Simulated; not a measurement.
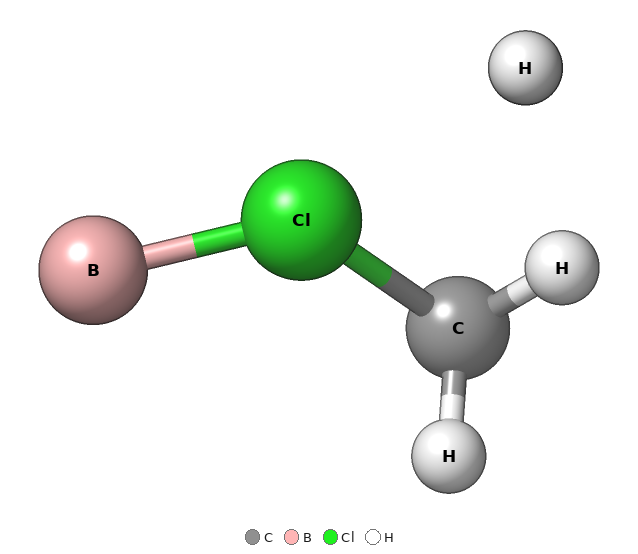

The species has charge −1 and is a spin singlet. Computed geometry: PBE0-D4/def2-TZVPD optimisation. No frequency run is at hand to confirm it as a minimum. Level of theory: RHF-CCSD(T), frozen core/def2-TZVPPD.

### What is the T1 diagnostic?

0.062.

Timing: the CCSD(T)/def2-TZVPPD run behind this (6 atoms in its input) took 17 s on 2 threads of AMD EPYC 9R45. The host was shared with other jobs. The program was a development build.
